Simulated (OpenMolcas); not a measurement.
**Excited-state calculation of NH2 (part 1 of 2)**

- system: NH2, multiplicity 4
- method: MC-PDFT (tLSDA)/pc-1 (OpenMolcas 26.06)

The geometry is that of the parent species in another charge or spin state. The geometry comes from this level: PBE0-D4/def2-TZVP.

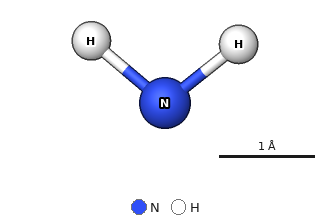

The structure as given in the input (ball-and-stick view, seen at a tilt). Bond lengths as drawn: H–N 1.03 Å.

**Input file**
```
* H2N MC-PDFT
>>> EXPORT MOLCAS_PRINT=2

&GATEWAY
 Coord
 3
 angstrom
 N        0.337090      -0.200010       0.166180
 H        0.130750       0.805920       0.159430
 H       -0.467840      -0.605900      -0.325600
 Basis = pc-1
 Group = NoSym
 RICD

&SEWARD
 GridInput
 Grid=UltraFine
 End of Grid

&RASSCF
 FileOrb = $CurrDir/step2.RasOrb
 Spin = 4
 Nactel = 7 0 0
 Inactive = 1
 Ras2 = 6
 CIRoot = 5 5 1
 OrbListing = Nothing

&MCPDFT
 KSDFT = T:LSDA
```

Launch command:
```bash
export MOLCAS_MEM=1860
pymolcas step4.inp > step4.log
```

**What the program printed**
```
--- Start Module: gateway ---

                                              &GATEWAY

                       available to each process: 1.9 GB of memory, 1 thread

++    Symmetry information:
      ---------------------

                    Character Table for C1

                             E
                    a        1  x, y, xy, Rz, z, xz, Ry, yz, Rx, I
--

++    Basis set information:
      ----------------------

      Basis set label: N.PC-1.........

      Electronic valence basis set:
      ------------------
      Associated Effective Charge   7.000000 au
      Associated Actual Charge      7.000000 au
      Nuclear Model: Point charge

      Shell  nPrim  nBasis  Cartesian Spherical Contaminant
         s       7       3        X
         p       4       2        X
         d       1       1                 X

      Basis set label: H.PC-1.........

      Electronic valence basis set:
      ------------------
      Associated Effective Charge   1.000000 au
      Associated Actual Charge      1.000000 au
      Nuclear Model: Point charge

      Shell  nPrim  nBasis  Cartesian Spherical Contaminant
         s       4       2        X
         p       1       1        X
--

++    Molecular structure info:
      -------------------------

                    ************************************************
                    **** Cartesian Coordinates / bohr, angstrom ****
                    ************************************************

     Center  Label                x              y              z                     x              y              z
        1      N1               0.637008      -0.377964       0.314035              0.337090      -0.200010       0.166180
        2      H2               0.247082       1.522968       0.301279              0.130750       0.805920       0.159430
        3      H3              -0.884089      -1.144985      -0.615295             -0.467840      -0.605900      -0.325600

                    ***************************************
                    *    InterNuclear Distances / bohr    *
                    ***************************************

               1 N1            2 H2            3 H3
    1 N1       0.000000
    2 H2       1.940554        0.000000
    3 H3       1.940544        3.039347        0.000000

                    *******************************************
                    *    InterNuclear Distances / angstrom    *
                    *******************************************

               1 N1            2 H2            3 H3
    1 N1       0.000000
    2 H2       1.026897        0.000000
    3 H3       1.026892        1.608353        0.000000

                    **************************************
                    *    Valence Bond Angles / degree    *
                    **************************************
                          Atom centers                 Phi
                      2 H2       1 N1       3 H3       103.09
--

            Nuclear Potential Energy              7.54347187 au

--- Stop Module: gateway /rc=_RC_ALL_IS_WELL_ ---

--- Start Module: seward ---

                                              &SEWARD

                       available to each process: 1.9 GB of memory, 1 thread

               SEWARD will generate:
                  Multipole Moment integrals up to order  2
                  Kinetic Energy integrals
                  Nuclear Attraction integrals (point charge)
                  One-Electron Hamiltonian integrals
                  Velocity integrals
                  Orbital angular momentum around (  0.5168  -0.3066   0.2548 )
                  Velocity quadrupole around (  0.5168  -0.3066   0.2548 )
                  RI decomposed two-electron repulsion integrals stored Cholesky style
                   - acCD auxiliary basis
                   - CD Threshold:   1.00E-04

                   Integrals are discarded if absolute value <: 1.00E-14
                   Integral cutoff threshold is set to       <: 1.00E-16

            Nuclear Potential Energy              7.54347187 au

      Basis set specifications :
      Symmetry species         a
      Basis functions           24

--- Stop Module: seward /rc=_RC_ALL_IS_WELL_ ---

--- Start Module: rasscf ---

                                              &RASSCF

                       available to each process: 1.9 GB of memory, 1 thread

      Header of the ONEINT file:
      --------------------------

      OrdInt status: non-squared

      Cartesian coordinates in angstrom:
      -----------------------------------------------------
      No.  Label        X            Y            Z
      -----------------------------------------------------
       1   N1         0.33709000  -0.20001000   0.16618000
       2   H2         0.13075000   0.80592000   0.15943000
       3   H3        -0.46784000  -0.60590000  -0.32560000
      -----------------------------------------------------
      Nuclear repulsion energy =    7.54347187

++    Wave function specifications:
      -----------------------------

      Number of closed shell electrons           2
      Number of electrons in active shells       7
      Max number of holes in RAS1 space          0
      Max nr of electrons in RAS3 space          0
      Number of inactive orbitals                1
      Number of active orbitals                  6
      Number of secondary orbitals              17
      Spin quantum number                      1.5
      State symmetry                             1
--

++    Orbital specifications:
      -----------------------

      Symmetry species                           1
                                                 a
      Frozen orbitals                            0
      Inactive orbitals                          1
      Active orbitals                            6
      RAS1 orbitals                              0
      RAS2 orbitals                              6
      RAS3 orbitals                              0
      Secondary orbitals                        17
      Deleted orbitals                           0
      Number of basis functions                 24
--

++    CI expansion specifications:
      ----------------------------

      Number of CSFs                            84
      Number of determinants                    90
      Number of root(s) required                 5
      Root chosen for geometry opt.              5
      CI roots used                              1     2     3     4     5
      weights                                0.200 0.200 0.200 0.200 0.200
      highest root included in the CI            5
      max. size of the explicit Hamiltonian     84
--

++    Optimization specifications:
      ----------------------------

      RASSCF algorithm: LK RI/DF
      Maximum number of macro iterations       200
      Maximum number of SX iterations          100
      Threshold for RASSCF energy            1.000E-08
      Threshold for max MO rotation          1.000E-01
      Threshold for max BLB element          1.000E-04
      Level shift parameter                  5.000E-01
      Make Quasi-Newton update
--

      The MO-coefficients are taken from the file:
      step2.RasOrb
      Title: RASSCF average (pseudo-natural) orbitals

      Total molecular charge    0.00

      ************************************************************************************************************************
      *                                            Wave function control section                                             *
      ************************************************************************************************************************

                                         RASSCF iterations: Energy and convergence statistics
                                         ----------------------------------------------------

          iter iter root      energy       change     param      element    value   shift minimum  type update hh:mm:ss
 Nr of preliminary CI iterations:   1
        1   1  101    0   -54.73218578    0.00E+00   3.85E-01*   4   9 1  3.53E-01*  0.00   0.00    SX    NO    0:00:00
        2   1  101    0   -55.13188500   -4.00E-01* -1.21E-01*   4   9 1  8.63E-02*  0.00   0.00    SX    NO    0:00:00
        3   1   21    0   -55.15527868   -2.34E-02*  2.49E-02    5  12 1  1.42E-02*  0.00   0.00    SX    NO    0:00:00
        4   1   19    0   -55.15642036   -1.14E-03*  8.95E-03    4   9 1  3.49E-03*  0.00   0.00    SX    NO    0:00:00
        5   1   17    0   -55.15652080   -1.00E-04*  4.23E-03    6   9 1  8.47E-04*  0.00   1.48    LS   YES    0:00:00
        6   1   15    0   -55.15653258   -1.18E-05* -6.86E-04    1  13 1 -6.59E-04*  0.00   1.01    QN   YES    0:00:00
        7   1   13    0   -55.15653420   -1.61E-06* -2.13E-04    5  12 1 -1.82E-04*  0.00   1.08    QN   YES    0:00:00
        8   1   10    0   -55.15653430   -1.08E-07* -1.81E-05    2  13 1  2.16E-05   0.00   1.07    QN   YES    0:00:00
        9   1    6    0   -55.15653431   -1.00E-09  -2.67E-06    1  13 1  3.27E-06   0.00   1.11    QN   YES    0:00:00
      Convergence after  9 iterations
       10   1    6    0   -55.15653431   -2.62E-11  -2.67E-06    2  10 1  2.95E-07   0.00   1.11    QN   YES    0:00:00

      ************************************************************************************************************************
                                                      Wave function printout:
                       occupation of active orbitals, and spin coupling of open shells (u,d: Spin up or down)
      ************************************************************************************************************************

      Note: transformation to natural orbitals
      has been made, which may change the order of the CSFs.

      printout of CI-coefficients larger than  0.05 for root  1
      energy=     -55.286116
      conf/sym  111111     Coeff  Weight
             5  2u2u0u   0.07700 0.00593
            16  2uu2u0  -0.99292 0.98589

      printout of CI-coefficients larger than  0.05 for root  2
      energy=     -55.224363
      conf/sym  111111     Coeff  Weight
             4  2u2uu0   0.15913 0.02532
            17  2uuu20  -0.05516 0.00304
            18  2uu20u  -0.98361 0.96748

      printout of CI-coefficients larger than  0.05 for root  3
      energy=     -55.137406
      conf/sym  111111     Coeff  Weight
             4  2u2uu0  -0.97670 0.95394
            18  2uu20u  -0.15723 0.02472
            36  uu220u  -0.12066 0.01456

      printout of CI-coefficients larger than  0.05 for root  4
      energy=     -55.075834
      conf/sym  111111     Coeff  Weight
             5  2u2u0u   0.97977 0.95994
            16  2uu2u0   0.07983 0.00637
            22  2uuuud   0.05808 0.00337
            34  uu22u0   0.16127 0.02601

      printout of CI-coefficients larger than  0.05 for root  5
      energy=     -55.058954
      conf/sym  111111     Coeff  Weight
             1  22uuu0   0.98975 0.97961
            27  u2u20u   0.12274 0.01507

      Natural orbitals and occupation numbers for root  1
      sym 1:   1.997699   1.000000   1.008654   1.985083   0.993097   0.015467

      Natural orbitals and occupation numbers for root  2
      sym 1:   1.996697   1.000000   1.025285   1.968673   0.036051   0.973293

      Natural orbitals and occupation numbers for root  3
      sym 1:   1.996275   1.000000   1.955617   1.040879   0.959446   0.047784

      Natural orbitals and occupation numbers for root  4
      sym 1:   1.965198   1.000000   1.993148   1.032627   0.040986   0.968040

      Natural orbitals and occupation numbers for root  5
      sym 1:   1.980519   1.998501   1.000363   1.016218   0.984148   0.020250

      ************************************************************************************************************************
      *                                                    Final results                                                     *
      ************************************************************************************************************************

++    Final optimization conditions:
      ------------------------------

      Average CI energy                             -55.15653431
      RASSCF energy for state  5                    -55.05895388
      Super-CI energy                                -0.00000000
      RASSCF energy change                           -0.00000000
      Max change in MO coefficients               3.827E-06
      Max non-diagonal density matrix element    -2.667E-06
      Maximum BLB matrix element                  2.947E-07
      (orbital pair   2,  10 in symmetry   1)
      Norm of electronic gradient            1.009E-01
--

      Final state energy(ies):
      ------------------------

::    RASSCF root number  1 Total energy:    -55.28611590
::    RASSCF root number  2 Total energy:    -55.22436261
::    RASSCF root number  3 Total energy:    -55.13740554
::    RASSCF root number  4 Total energy:    -55.07583359
::    RASSCF root number  5 Total energy:    -55.05895388
      Von Neumann Entropy (Root   1) =  1.56620

      Mulliken population analysis for root number:  1
      -----------------------------------------------

++    Molecular charges:
      ------------------

      Mulliken charges per centre
      ---------------------------

                N1      H2      H3
      Total    6.5587  1.2207  1.2207

      N-E      0.4413 -0.2207 -0.2207

      Total electronic charge=    9.000000

      Total            charge=   -0.000000
--

      Expectation values of various properties for root number:  1
      -----------------------------------------------------------

++    Molecular properties:
      ---------------------

      Charge (e):
                      =   -0.0000
      Dipole Moment (debye):
      Origin of the operator (angstrom)=    0.2735   -0.1623    0.1348
                   X=  1.2937E+00               Y= -7.6770E-01               Z=  6.3774E-01           Total=  1.6339E+00
      Quadrupole Moment (debye*angstrom):
      Origin of the operator (angstrom)=    0.2735   -0.1623    0.1348
                  XX= -1.0172E+01              XY= -2.2506E-01              XZ= -5.1352E-01              YY= -1.0921E+01
                  YZ= -3.0024E-01              ZZ= -9.6116E+00
      In traceless form (debye*angstrom)
                  XX=  9.3911E-02              XY= -3.3759E-01              XZ= -7.7028E-01              YY= -1.0289E+00
                  YZ= -4.5036E-01              ZZ=  9.3498E-01
--

      Mulliken spin population analysis for root number:  1
      ---------------------------------------------------

++    Molecular charges:
      ------------------

      Mulliken spin population per centre
      ---------------------------

                N1      H2      H3
      Total    1.8323  0.5839  0.5838

      Total electronic spin=    3.000000
--

      Von Neumann Entropy (Root   2) =  1.62906

      Mulliken population analysis for root number:  2
      -----------------------------------------------

++    Molecular charges:
      ------------------

      Mulliken charges per centre
      ---------------------------

                N1      H2      H3
      Total    6.6299  1.1850  1.1851

      N-E      0.3701 -0.1850 -0.1851

      Total electronic charge=    9.000000

      Total            charge=   -0.000000
--

      Expectation values of various properties for root number:  2
      -----------------------------------------------------------

++    Molecular properties:
      ---------------------

      Charge (e):
                      =   -0.0000
      Dipole Moment (debye):
      Origin of the operator (angstrom)=    0.2735   -0.1623    0.1348
                   X=  1.3746E+00               Y= -8.1547E-01               Z=  6.7763E-01           Total=  1.7360E+00
      Quadrupole Moment (debye*angstrom):
      Origin of the operator (angstrom)=    0.2735   -0.1623    0.1348
                  XX= -9.7981E+00              XY= -1.4514E+00              XZ= -9.0011E-01              YY= -1.2894E+01
                  YZ= -1.2845E+00              ZZ= -9.1008E+00
      In traceless form (debye*angstrom)
                  XX=  1.1992E+00              XY= -2.1771E+00              XZ= -1.3502E+00              YY= -3.4443E+00
                  YZ= -1.9268E+00              ZZ=  2.2451E+00
--

      Mulliken spin population analysis for root number:  2
      ---------------------------------------------------

++    Molecular charges:
      ------------------

      Mulliken spin population per centre
      ---------------------------
```

The OpenMolcas run behind this (3 atoms in its input) needed 3 s on one thread of Intel Xeon 6975P-C (Granite Rapids). The host was shared with other jobs, which can slow a run.
